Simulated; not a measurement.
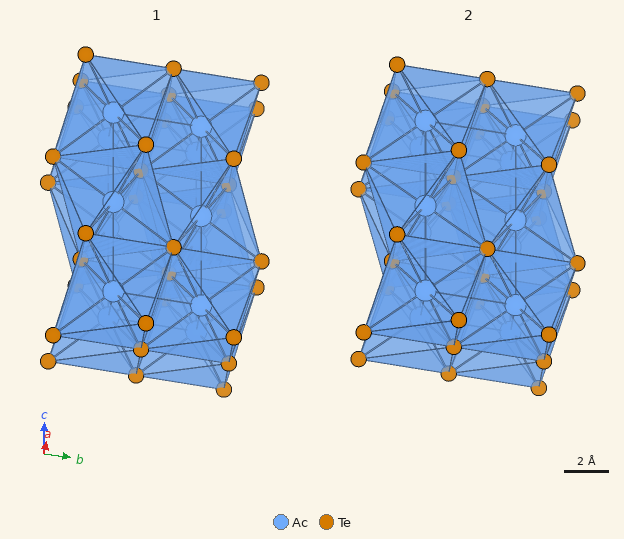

Two geometries of a crystal of AcTe (built on the NiAs type) (coarse preliminary run), drawn at one scale. One is the start of a relaxation, the other its converged end. A polyhedral model of the cell of the calculation, seen from a free direction.

The calculation used DFT PBE, scalar-relativistic, plane waves, PAW. (plane-wave cutoff 600 eV; k-point mesh 4 × 4 × 4; occupations gaussian; smearing width 0.05 eV; no spin polarisation; cell relaxed at fixed volume; force threshold 0.04 eV/Å; at most 40 steps)

Which of the two is the end point?

Answer. Structure 1 is the relaxed one. Case: volume 41.278 Å^3/atom. Over 2 accepted moves (3 points after the start) the energy falls by 6.9 meV per atom. All forces vanish by symmetry, so only the cell relaxes. Pressure: −2.16 GPa at the start and −2.73 GPa at the end. At 1 point the geometry stayed and the basis and grid were re-selected for the new cell (energy shift of less than 0.05 meV per atom at most each time). The atoms keep their places relative to the cell (all moves are under 0.005 Å). The drawn cell changes at constant volume: a = b 4.883 → 4.761 Å (−2.5 %), c 7.996 → 8.412 Å (+5.2 %). Among the contacts that change: Ac–Te 3.456 → 3.461 Å. Among the angles between lasting bonds that change: Ac–Te–Ac 70.7° → 74.8°, Ac–Te–Ac 89.9° → 86.9°, Te–Ac–Te 89.9° → 86.9°. The space group stays P6_3/mmc (No. 194).

Time and hardware: the PBE fixed-volume relaxation behind this (4 atoms in its input) needed 15 s of wall time on 2 threads of Intel Xeon 6975P-C (Granite Rapids). Launch command: `dft run input.yaml --threads 2 --pin off --max-ram 3072MiB --backend cpu --events-out ev --progress --plain --runs-dir out`. The host was shared, so the time is rough. The program was a development build.
